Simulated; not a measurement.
GaSbN₂: single-point calculation

System: GaSbN₂ (slab, 4 atoms in the cell).
Method: DFT PBE+D3(BJ), scalar-relativistic, plane waves, PAW, PAW set soft_1, no spin polarisation.

Figures and captions count atoms from 1; the log counts them from 0 in places.

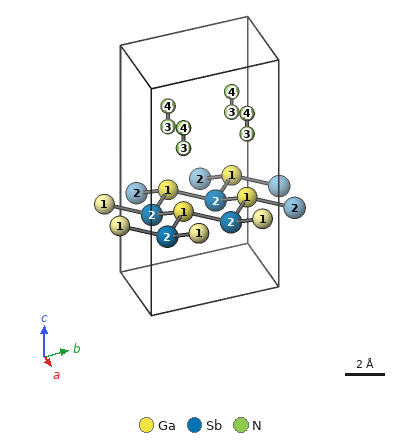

Fig. 1: The input geometry (ball-and-stick view of the 2 × 2 repeat of the cell, with the vacuum cut short, seen slightly off an axis; neighbours outside the cell are drawn fainter; atoms are numbered from 1 in the order of the input).

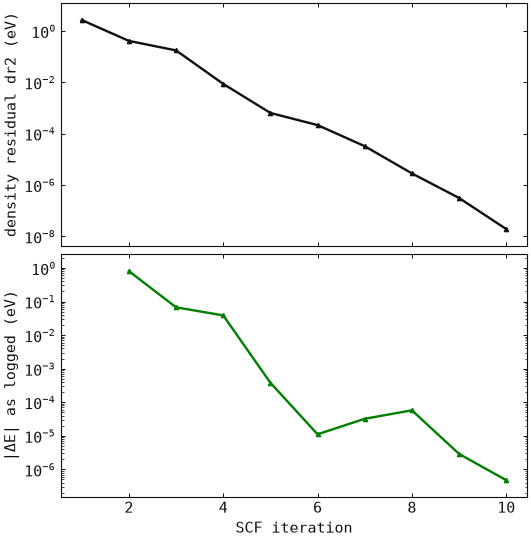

Fig. 2: Convergence of the self-consistent field: density residual dr2 and size of the energy change against the SCF iteration. The residual falls at every step.

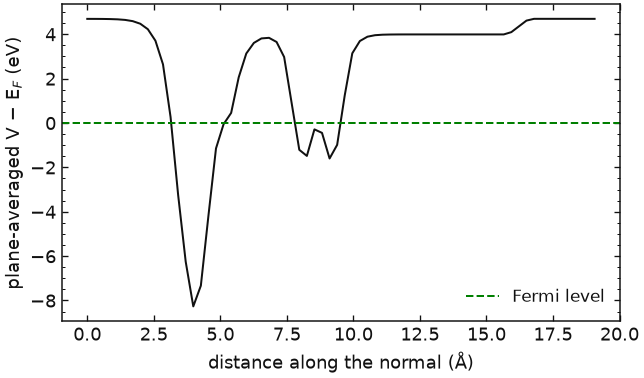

Fig. 3: Plane average of the electrostatic potential energy of an electron across the cell, from the Fermi level. The vacuum level lies 3.99 eV above the Fermi level on the upper side and 4.69 eV on the lower.

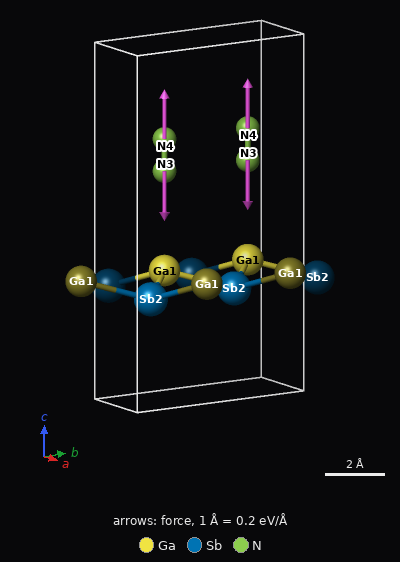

Fig. 4: Forces on the atoms as pink arrows (ball-and-stick view of the 1 × 2 repeat of the cell, with the vacuum cut short, seen slightly off an axis; neighbours outside the cell are drawn fainter; atoms are numbered from 1 in the order of the input); the smallest are left out. The largest act on N3, N4 (0.34 eV/Å). The geometry is not a stationary point of this energy.

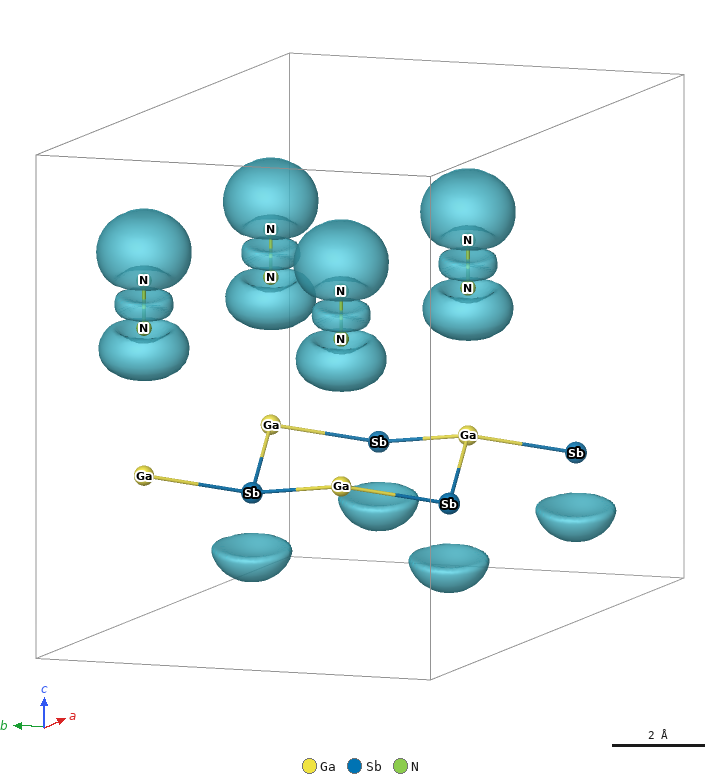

Fig. 5: Isosurface of the ELF at 0.75 (cyan), seen at an oblique angle. Only the valence region is drawn (cores and ρ < 0.01 e/Å³ removed). Sticks mark near contacts. Counts are for one cell; the picture repeats the cell along the surface. Profiles from the grid: N–N (1.10 Å): the ELF peaks at about 0.85 between the atoms (inside overlapping PAW spheres, so only a guide) (a multiple bond by its length, whose ELF region spreads away from the axis). Ga–Sb (2.61 Å): the ELF peaks at about 0.70 between the atoms. In a PAW calculation such maps are meaningful between the atoms, not at the nuclei.

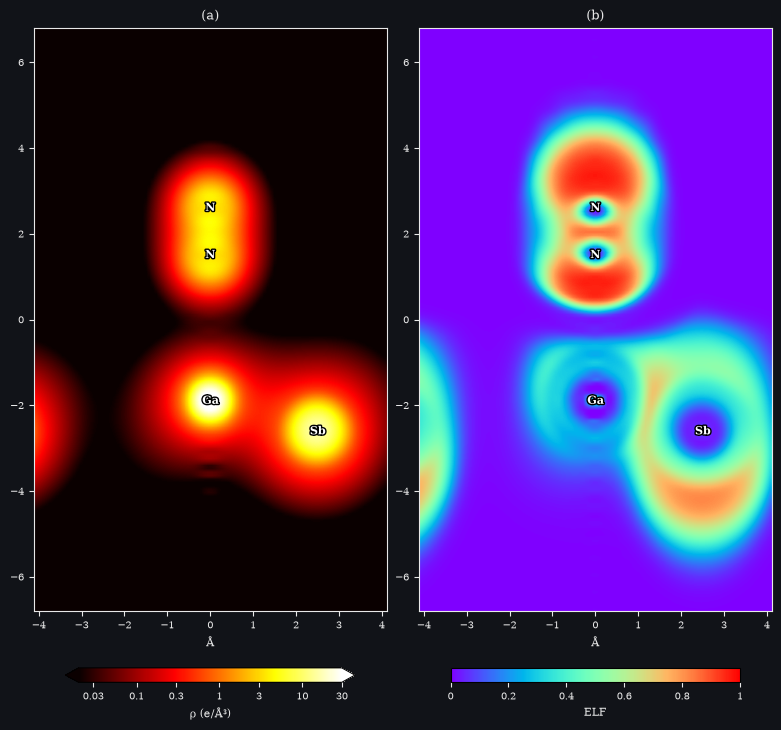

Fig. 6: (a) valence electron density; (b) electron localisation function on the (110) plane of the calculation cell, a cut from vacuum to vacuum. The section cuts through Ga, Sb and N sites. N–N (1.10 Å): ρ at the midpoint is about 4.6 e/Å³; the ELF peaks at about 0.85 between the atoms (inside overlapping PAW spheres, so only a guide); a double or triple bond. Ga–Sb (2.61 Å): ρ is about 0.44 e/Å³ halfway; the ELF peaks at about 0.70 between the atoms. The density dies away to nearly zero in the vacuum.

The input and output of the run follow.

**Input file**
```yaml
crystal:
  lattice:
    - [4.3491655207, 0.0, 0.0]
    - [-2.1745827604, 3.7664878262, 0.0]
    - [0.0, 0.0, 19.2051453226]
  atoms:
    - { symbol: Ga, position: [0.3333333333, 0.6666666667, 0.2449939974] }
    - { symbol: Sb, position: [0.6666666667, 0.3333333333, 0.208277518] }
    - { symbol: "N", position: [0.3333333333, 0.6666666667, 0.4220298876] }
    - { symbol: "N", position: [0.3333333333, 0.6666666667, 0.4793062051] }
basis:
  ecutwfc: 420
kpoints:
  mp_grid: { grid: [6, 6, 1] }
hamiltonian:
  xc: pbe
  pseudopotentials: { kind: paw, paw: { folder: soft_1 } }
  dispersion: d3bj
scf:
  occupations: { method: gaussian, width: 0.05 }
output:
  forces: true
  eigenvalues: true
  write_density: true
  write_potential: true
  elf: true
  volumetric_format: npy
efield:
  axis: 3
  dipole_correction: true
  ramp_width: 0.04
```

Launched with:
```bash
dft run input.yaml --threads 1 --pin off --max-ram 3072MiB --backend cpu --events-out ev --progress --plain --runs-dir out
```

**What the program printed**
```
Engine: dft, aarch64-unknown-linux-gnu
Pseudopotentials: kind: paw
Pseudopotential: Ga, paw, valence charge 13, recommended cutoff 420 eV (normal), [file]
Pseudopotential: Sb, paw, valence charge 15, recommended cutoff 420 eV (normal), [file]
Pseudopotential: N, paw, valence charge 5, recommended cutoff 420 eV (normal), [file]
Functional definition: PBE
  parameter kappa = 0.804
  parameter beta = 0.06672455060314922
  exchange = pbe_x(kappa = kappa, mu = beta*pi^2/3)
  correlation = pbe_c(beta = beta)
Crystal: 4 atoms, lattice volume = 314.601 Å³
Basis set: ecut = 420 eV, 6179 PW (Γ), exchange–correlation on 60×60×270 points (8 copies of the dense FFT grid, shifted against one another)
Bands: 23, of which v1, the nominal top of the filled ones, is band 19 counted from 1 (18 counted from 0)
Symmetry: 6 space group operations
Space group: P3m1 (ITA 156), of the structure as read, at distance tolerance 6.8e-5 Å
k-points: 7 of 36 (time reversal used)
Non-local potential: Ga, projectors of the file, l = 0: 2, l = 1: 2, l = 2: 3, l = 3: 1
Non-local potential: Sb, projectors of the file, l = 0: 2, l = 1: 2, l = 2: 2, l = 3: 1
Non-local potential: N, projectors of the file, l = 0: 2, l = 1: 2, l = 2: 1
PAW form: soft (Blöchl's): semilocal exchange-correlation on the pseudo side does not see the compensation charge
PAW one-centre angular grid: Ga, 590 points (default); XC on 64 Gauss nodes
PAW one-centre angular grid: Sb, 590 points (default); XC on 64 Gauss nodes
PAW one-centre angular grid: N, 110 points (default); XC on 64 Gauss nodes
Initial wavefunctions: pseudopotential atomic-orbital guess
Functional: x = pbe(κ = 0.804, μ = 0.2195149727645171), c = pbe(β = 0.06672455060314922)
SCF iter   1: F=—  HF=-11036.471022 eV  |F-HF|=—  |Δ(HF+E_count)|=         —  Δρ=3.70e-2  dr2=2.64e0  ethr=3.10e-3  p=-0.000 e·Å  D=-1.42e-6 V/Å  ΔV_dip=0.00 eV  dr2_dipole=2.00e-2  V_vac-E_F(+/−)=5.46/5.46 eV  ⟨swp⟩=7.1  Hψ=869  notcnv=0
efield: sawtooth ramp at fractional position 0.8238 (placed from the atoms, in the widest stretch of the axis that holds none; the zero of the levels goes with the place), width 0.0400; the density the first Hamiltonian is built on has a dipole p = -0.000 e·Å; the dipole correction subtracts the counter field D = -1.42e-6 V/Å, which shifts the + side's vacuum level by +0.00 eV against the − side's; the planar-averaged density in the ramp window peaks in size at 3.0e-6 e/Å³
preconditioner: auto → Resta (q_TF=auto, 1.918 Å⁻¹)  ε∞=1.9  [insulator: Δε(μ)=0.912 eV  Ē_g=11.443 eV  σ=0.050 eV  W_gap=1.00  n_scr=40 (ndim 8)  ℏωp=10.7 eV  f_vac=0.607  D(μ)=0.00/eV (n_scr^D=0)  ε∞_Penn≈1.9  vacuum switching on, ρ_ref=9.5e-3 e/Å³]
SCF iter   2: F=—  HF=-11035.668281 eV  |F-HF|=—  |Δ(HF+E_count)|=   8.03e-1  Δρ=1.59e-2  dr2=4.06e-1  ethr=3.10e-3  p=0.079 e·Å  D=4.52e-2 V/Å  ΔV_dip=-0.87 eV  dr2_dipole=6.40e-3  V_vac-E_F(+/−)=4.45/5.32 eV  ⟨swp⟩=3.0  Hψ=368  notcnv=0
SCF iter   3: F=—  HF=-11035.601179 eV  |F-HF|=—  |Δ(HF+E_count)|=   6.71e-2  Δρ=4.65e-3  dr2=1.73e-1  ethr=1.07e-3  p=0.003 e·Å  D=1.52e-3 V/Å  ΔV_dip=-0.03 eV  dr2_dipole=3.04e-2  V_vac-E_F(+/−)=4.50/4.53 eV  ⟨swp⟩=3.4  Hψ=313  notcnv=0
SCF iter   4: F=—  HF=-11035.562611 eV  |F-HF|=—  |Δ(HF+E_count)|=   3.86e-2  Δρ=1.90e-3  dr2=8.60e-3  ethr=4.56e-4  p=0.071 e·Å  D=4.07e-2 V/Å  ΔV_dip=-0.78 eV  dr2_dipole=6.22e-4  V_vac-E_F(+/−)=4.02/4.80 eV  ⟨swp⟩=4.1  Hψ=372  notcnv=0
SCF iter   5: F=—  HF=-11035.562232 eV  |F-HF|=—  |Δ(HF+E_count)|=   3.79e-4  Δρ=4.99e-4  dr2=6.35e-4  ethr=2.26e-5  p=0.062 e·Å  D=3.55e-2 V/Å  ΔV_dip=-0.68 eV  dr2_dipole=1.49e-5  V_vac-E_F(+/−)=4.02/4.70 eV  ⟨swp⟩=2.0  Hψ=228  notcnv=0
SCF iter   6: F=—  HF=-11035.562243 eV  |F-HF|=—  |Δ(HF+E_count)|=   1.11e-5  Δρ=2.53e-4  dr2=2.14e-4  ethr=1.67e-6  p=0.064 e·Å  D=3.69e-2 V/Å  ΔV_dip=-0.71 eV  dr2_dipole=4.23e-6  V_vac-E_F(+/−)=3.99/4.69 eV  ⟨swp⟩=2.0  Hψ=244  notcnv=0
SCF iter   7: F=—  HF=-11035.562275 eV  |F-HF|=—  |Δ(HF+E_count)|=   3.21e-5  Δρ=1.04e-4  dr2=3.22e-5  ethr=5.64e-7  p=0.064 e·Å  D=3.66e-2 V/Å  ΔV_dip=-0.70 eV  dr2_dipole=8.21e-8  V_vac-E_F(+/−)=3.99/4.69 eV  ⟨swp⟩=2.0  Hψ=246  notcnv=0
SCF iter   8: F=—  HF=-11035.562333 eV  |F-HF|=—  |Δ(HF+E_count)|=   5.74e-5  Δρ=3.13e-5  dr2=2.81e-6  ethr=8.47e-8  p=0.064 e·Å  D=3.66e-2 V/Å  ΔV_dip=-0.70 eV  dr2_dipole=2.18e-8  V_vac-E_F(+/−)=3.99/4.69 eV  ⟨swp⟩=2.0  Hψ=252  notcnv=0
SCF iter   9: F=—  HF=-11035.562336 eV  |F-HF|=—  |Δ(HF+E_count)|=   2.89e-6  Δρ=9.99e-6  dr2=3.10e-7  ethr=7.40e-9  p=0.064 e·Å  D=3.66e-2 V/Å  ΔV_dip=-0.70 eV  dr2_dipole=8.50e-11  V_vac-E_F(+/−)=3.99/4.69 eV  ⟨swp⟩=2.0  Hψ=212  notcnv=0
SCF iter  10: F=-11035.562336 eV  HF=-11035.562336 eV  |F-HF|=1.58e-8  |Δ(HF+E_count)|=   4.77e-7  Δρ=2.03e-6  dr2=1.91e-8  ethr=2.63e-10  p=0.064 e·Å  D=3.66e-2 V/Å  ΔV_dip=-0.70 eV  dr2_dipole=1.22e-11  V_vac-E_F(+/−)=3.99/4.69 eV  ⟨swp⟩=11.9  Hψ=1322  notcnv=0
SCF 1 converged in 10 iterations: F = -11035.562336 eV  dr2 = 1.91e-8
  greatest PAW one-centre occupation: 0.995 electrons in one spin orbital (limit 2), on the Sb atom at site 1 (counted from 0), in its partial waves of l = 2
WARN: The output density's exchange-correlation potential varies sharply where the density is thin. Do not read a vacuum level from v_tot or v_xc, or from such a field of the output density. On a cell that repeats whose density bears no net charge and no dipole along the vacuum's axis use v_es (v_loc + v_h of the components); under efield.dipole_correction with no amplitude use v_es + v_field, which holds any external_charges[].barrier, or the levels of the report's work_function block, which leave it out; under a non-zero efield.amplitude the vacuum is tilted and has no level; on a cell that repeats and bears such a dipole with no correction it is tilted too, and efield.dipole_correction with no amplitude gives each side of its ramp a level where efield: is served; in a cell that repeats whose density bears a net charge (total_charge, or a fill off its count) it is curved and has none; of a slab under crystal.periodic whose density bears no net charge use v_es, which has a level on each side, short of where the two are joined; of another it falls or rises all the way out and has none; of a slab beside external_charges read slab_vacuum_level instead, which it has where they leave it neutral. The grid or the basis barely resolves most such structure, and the values can differ between equally converged runs; as a rule a tighter scf.convergence.dr2_threshold does not remove it. Where the density itself ripples (under the LDA too) a higher basis.ecutwfc lessens it. The files hold the spikes' plane waves up to the density's cutoff. Files: v_tot_of_output_density and the like, and their columns of v_z.tsv (output.write_potential); v_xc_of_output_density and the like, and their columns of v_comp_z.tsv (output.write_potential_components). Measured: with its Gaussian average of σ = 0.25 Å subtracted twice, the exchange-correlation potential is over 0.1 eV at 466 of the grid points where the equally averaged density (valence and model cores) is under 1e-3 e/Å³, and 1.50 eV at the most among them, at an averaged density of 9.9e-4 e/Å³. The input density's (outcome.potential() and, of a run that writes arrays, v_tot and v_xc) is over 0.1 eV, so measured, at 463 points of its own thin density, 1.50 eV at the most. See output.write_potential in the manual, Limitations
SCF converged after 10 iterations
Free energy (F): -11035.562336 eV
Harris-Foulkes:  -11035.562336 eV  (|F-HF|=1.58e-8)
Internal energy: -11035.562336 eV  (E = F + TS)
E sigma→0 (E₀):  -11035.562336 eV
Fermi energy:    -1.373686 eV
Dipole field:    D = 0.036586 V/Å  (p = 0.063607 e·Å, saw-weighted, corrected)
Work function:   Φ+ = 3.9886 eV   Φ− = 4.6912 eV
Levels:          The Fermi level and band energies are counted from a zero that moves with the ramp; work functions are not
--- Per-component energies (eV) ---
  E_band       = -635.650255
  E_kinetic    = 518.881620
  E_local      = -15930.638327  (includes V_loc(G=0)·N_el)
  E_nonlocal   = 369.705764
  E_hartree    = 7746.674232
  E_xc         = -273.965193
  E_vxc        = -287.325528  (∫ρ·V_xc dr)
  E_paw        = -6789.349308  (= ΣΔE_a)
  E_vpaw       = -801.200337  (= ΣTr[D̂ρ^β])
  E_aug_tail   = 0.001587  (compensation charges beyond the density's cutoff)
  E_efield     = 0.001164  (sawtooth field / dipole correction)
  E_vefield    = 1.582071  (∫n·V_field dr)
  E_ewald      = 3323.507234
  E_disp       = -0.381109  (pairwise vdW)
  E_smearing   = -0.000000  (= −TS)
  E_closure    = 0.000000  (closes the sum)
  Σ components = -11035.562336   (vs F -11035.562336, Δ=0.00e0)
--- Forces (eV/Å), atoms counted from 1 ---
  atom   1  Ga     0.00000000    -0.00000000     0.01179155
  atom   2  Sb     0.00000000     0.00000000    -0.00898554
  atom   3  N      0.00000000     0.00000000    -0.34302396
  atom   4  N     -0.00000000     0.00000000     0.34023311
  max |Σ_I F_I| component: 1.52e-5 eV/Å
--- Band table (eV; the first three rows and the last of 7) ---
  k-point 0: bands = ["-29.8664", "-29.8664", "-29.8217", "-29.8198", "-29.8198", "-25.8938", "-16.4137", "-16.3566", "-16.3566", "-16.2895", "-16.2895", "-11.7850", "-11.2292", "-9.2176", "-9.2176", "-8.0781", "-4.3089", "-1.8427", "-1.8427", "-0.9065", "0.5358", "0.5358", "1.4074"]
  k-point 1: bands = ["-29.8666", "-29.8653", "-29.8211", "-29.8201", "-29.8198", "-25.8918", "-16.4090", "-16.3605", "-16.3569", "-16.2920", "-16.2849", "-11.5463", "-11.2104", "-9.2707", "-9.2286", "-8.0446", "-4.7756", "-3.1685", "-2.2870", "0.3441", "0.4304", "0.5141", "1.4760"]
  k-point 2: bands = ["-29.8671", "-29.8633", "-29.8208", "-29.8198", "-29.8197", "-25.8876", "-16.3991", "-16.3689", "-16.3575", "-16.2972", "-16.2754", "-11.2179", "-10.8512", "-9.3685", "-9.2504", "-7.9908", "-6.5368", "-2.9260", "-2.8995", "-0.0557", "0.1689", "0.4690", "0.9853"]
  k-point 6: bands = ["-29.8650", "-29.8641", "-29.8207", "-29.8204", "-29.8187", "-25.8845", "-16.3853", "-16.3784", "-16.3604", "-16.3006", "-16.2697", "-11.1897", "-10.0124", "-9.3535", "-9.3529", "-8.0200", "-7.6315", "-4.6523", "-1.8999", "-0.4845", "0.1899", "0.2213", "2.8526"]
```

**Summary**

- outcome: converged
- electrons treated: 38
- free energy: −11035.5623 eV
- work function, top face: 3.99 eV
- work function, bottom face: 4.69 eV
- Fermi energy: −1.374 eV
- gap on the k-point mesh: 0.94 eV
- work function (upper face): 3.99 eV
- largest force (length of the vector): 0.343 eV/Å
- hardware: 1 thread of Arm Neoverse N1, 98 GiB of memory available, shared host
- wall time: 13 s
- peak memory: 0.43 GiB

**Notes**

The program warns: the exchange-correlation potential is rough where the density is thin.
